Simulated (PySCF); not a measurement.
**C₃H₈O₂Si: density, localisation and related maps**

```xyz
14

C     3.2308   -0.4008   -0.2959
C     2.1642    0.2827    0.0808
O     0.9135   -0.1588   -0.1259
Si   -0.4942    0.5798    0.1639
O    -1.4890   -0.6105   -0.2664
C    -2.8780   -0.5716   -0.2597
H     4.2202   -0.0275   -0.1139
H     3.1343   -1.3480   -0.7949
H     2.2455    1.2402    0.5831
H    -0.6381    0.9418    1.5776
H    -0.6550    1.7761   -0.6683
H    -3.2473   -1.5610   -0.5310
H    -3.2490    0.1611   -0.9803
H    -3.2586   -0.3040    0.7289
```

Geometry: GFN2-xTB.

Theory: PBE0/def2-SVPD, SCF density, gas phase (PySCF).

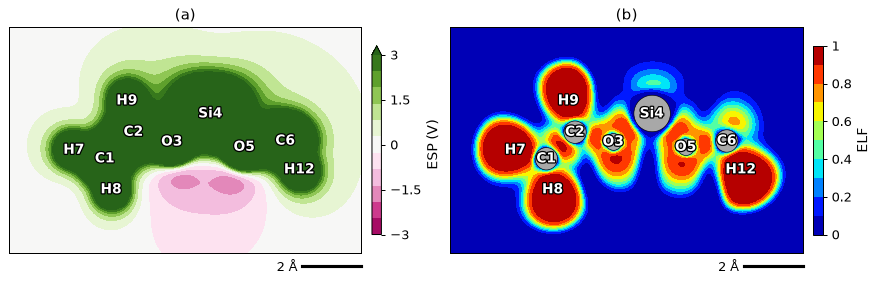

Figure 1. (a) molecular electrostatic potential; (b) ELF on the plane of atoms O3, Si4 and O5. Grey discs cover the atomic cores in the ELF map.

**Read the bonding off the picture.**

- The section cuts through C, O, Si and H sites.
- C–C (1.32 Å): the ELF peaks at about 0.95 between the atoms (a short, multiple covalent bond).
- C–O (1.34 Å): the ELF peaks at about 0.90 between the atoms: a polar covalent bond.
- Si–O (1.61 Å): the ELF peaks at about 0.85 between the atoms (a polar covalent bond).
- C–H (1.07 Å): the ELF climbs to about 1 towards the hydrogen, as it does in any bond to H: a covalent bond by its length.
- C–O (1.39 Å): the ELF peaks at about 0.90 between the atoms, as expected for a polar covalent bond.
- The ELF also peaks beside O5 and O3, away from the bonds: lone-pair regions.
- In this plane, outside the dense part of the molecule, the potential is most negative (−1.7 V) near O5.

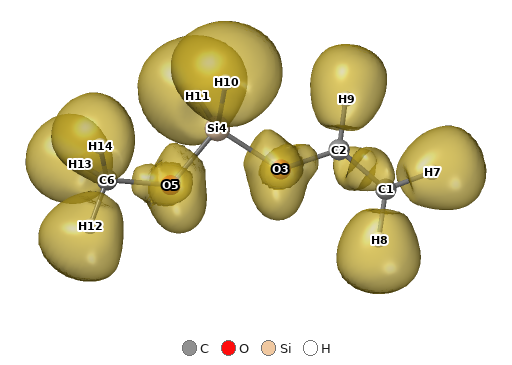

Figure 2. Isosurface of the electron localisation function at 0.75 (yellow), seen at a tilt. Only the valence region is drawn (cores and ρ < 0.01 e/Å³ removed).

**Identify the bonds, lone pairs and shells in this picture.**

The ELF exceeds this value in one region between bonded C–C atoms (shared pairs), eight regions around hydrogen nuclei and two regions on O in which the atom's valence shell and bonds are merged.

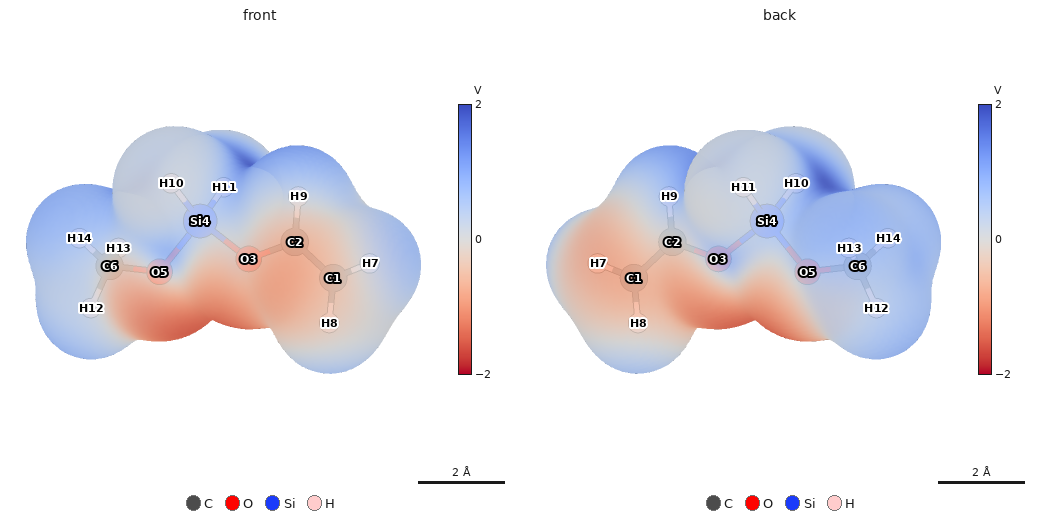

Figure 3. The electrostatic potential painted on the density surface at 0.002 e/bohr³, seen from the front and from behind; the colour scale runs from red (negative) to blue (positive).

**Where is the surface potential most negative and most positive?**

The most negative region (about −1.4 V, or −32 kcal/mol for a unit charge) lies over O3 and O5, the most positive (about +1.7 V, or +39 kcal/mol for a unit charge) over Si4.

**How polar is the molecule by this calculation?**

Its dipole moment is 1.89 D.

Timing: the TDDFT PBE0/def2-SVPD run behind this (14 atoms in its input) took 26 s of wall time on one thread of Arm Neoverse V2, with a peak memory of 0.78 GiB. The host was shared with other jobs.
